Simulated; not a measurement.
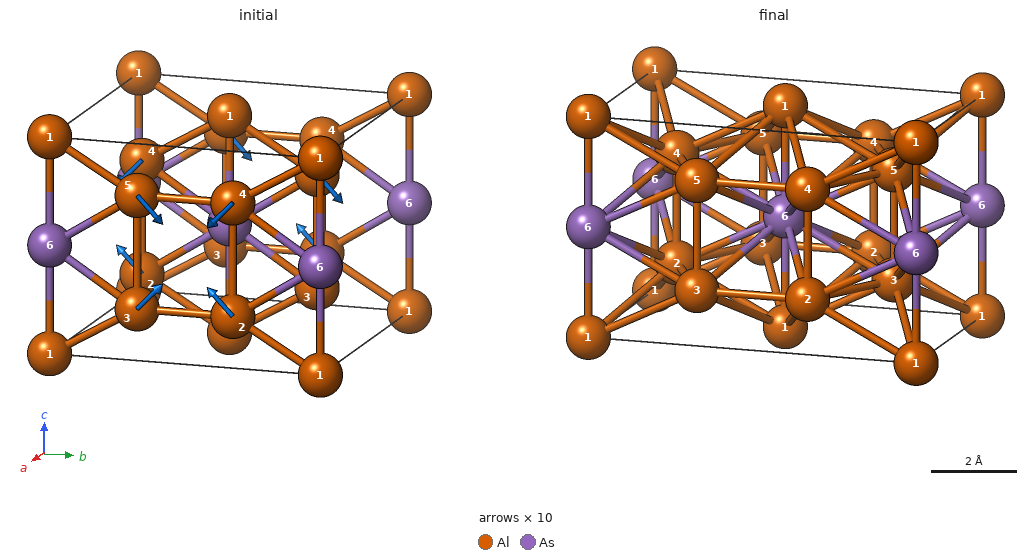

The structure of solid Al₅As (a generated structure, set up in Cmmm) (coarse preliminary run) before (left) and after (right) a relaxation, at one scale. The blue arrows give the displacements (the part carried along by the change of the cell is left out), 10 times their true length.

Style: ball-and-stick. Shown: the conventional cell (2 times the calculation's cell), slightly off an axis. Lengths and directions refer to the drawn axes.

Method: DFT PBE, scalar-relativistic, plane waves, PAW.

The input:
```yaml
crystal:
  lattice:
    - [3.33245041, -3.3731463, 0.0]
    - [3.33245041, 3.3731463, 0.0]
    - [0.0, 0.0, 5.27743524]
  atoms:
    - { symbol: Al, position: [0.0, 0.0, 0.0] }
    - { symbol: Al, position: [0.32334653, 0.67665347, 0.23849917] }
    - { symbol: Al, position: [0.67665347, 0.32334653, 0.23849917] }
    - { symbol: Al, position: [0.32334653, 0.67665347, 0.76150083] }
    - { symbol: Al, position: [0.67665347, 0.32334653, 0.76150083] }
    - { symbol: As, position: [0.0, 0.0, 0.5] }
basis:
  ecutwfc: 420
kpoints:
  mp_grid: { grid: [4, 4, 4] }
hamiltonian:
  xc: pbe
scf:
  occupations: { method: gaussian, width: 0.1 }
  lower_state_search: "off"
output:
  forces: true
  stress: true
  eigenvalues: true
relax:
  adjacent_minimum: "off"
  f_tol: 0.04
  max_steps: 70
  cell: { stress_tol: 0.4 }
```

Command:
```bash
dft run input.yaml --threads 1 --pin off --max-ram 2560MiB --backend cpu --events-out ev --progress --plain --runs-dir out
```

> Describe what moved and what it gained.

The largest moves relative to the cell, 0.094 Å, are those of Al2, Al3, Al4 and Al5. Al3 goes along [0 2 3]. As stays in place. The volume changes by −8.3 %, with a 6.665 → 4.959 Å (−25.6 %), b 6.746 → 8.164 Å (+21.0 %), c 5.277 → 5.376 Å (+1.9 %). Among the contacts that change: Al2–Al3 3.476 → 2.813 Å, Al2–As6 3.799 → 3.136 Å, Al1–Al2 3.756 → 3.141 Å, Al1–Al2 (another image) 2.518 → 3.023 Å. New near contacts form, among them: Al2–Al3 (3.48 → 2.81 Å), Al4–Al5 (3.48 → 2.81 Å). Bond angles that change, for instance: Al2–Al1–Al3 120.0° → 127.0°, Al1–Al4–Al5 150.0° → 153.5°, Al2–Al1–As6 120.0° → 116.5°. The space group stays Cmmm (No. 65). The energy falls by 339 meV per atom in 10 accepted moves (12 points after the start). Largest force component: 0.56 eV/Å at the start, 0.0062 eV/Å at the end. Pressure: 7.99 GPa at the start and 0.02 GPa at the end. The SCF was repeated twice at an unchanged geometry on a basis and grid sized afresh for the cell, which shifted the energy by 4.6 meV per atom at most. The run took 48 s on 1 thread of Arm Neoverse V1, with other jobs on the host, peak memory 0.36 GiB.
